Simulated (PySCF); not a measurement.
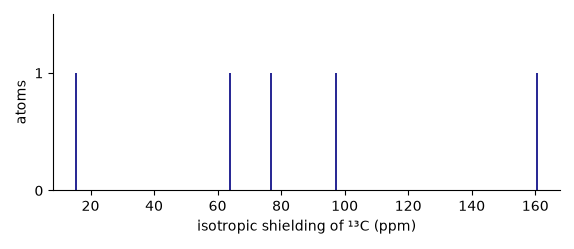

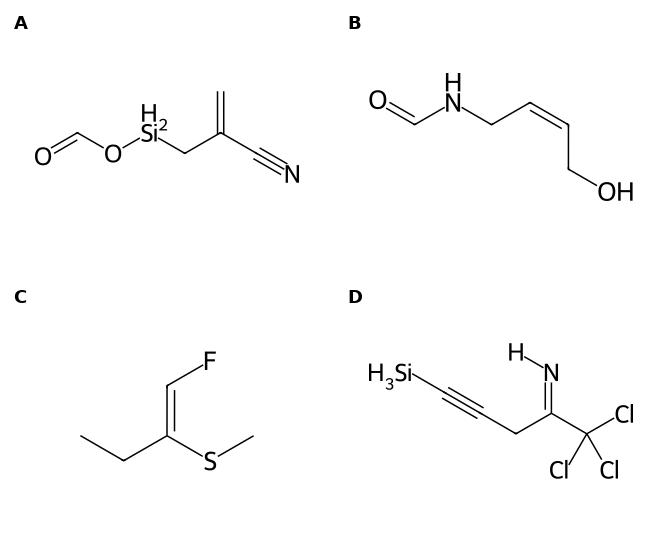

The sticks are computed shieldings of one of the molecules, for one fixed geometry (GFN2-xTB) with near-equal lines merged to their mean. Low shielding means a high chemical shift. Method: GIAO PBE0/pcSseg-1 NMR shielding, non-relativistic, gas phase (PySCF 2.14.0).

### Which molecule gives this pattern?

D, `[H]/N=C(\CC#C[SiH3])C(Cl)(Cl)Cl`. Its 5 C atoms give lines at 15.5, 64.1, 76.7, 97.4, 160.4 ppm.

The geometry is semi-empirical. Around Si such bond lengths and angles can be off by a tenth of an ångström or more and by several degrees, and values that hang on the shape move with them.

Time and hardware: 4 timed runs behind this (PBE0/pcSseg-1 NMR shielding; inputs of 16 to 17 atoms) took 21 to 59 s of wall time each, on one thread of Arm Neoverse V1 or Arm Neoverse V2. The hosts were shared with other jobs, which can slow a run.
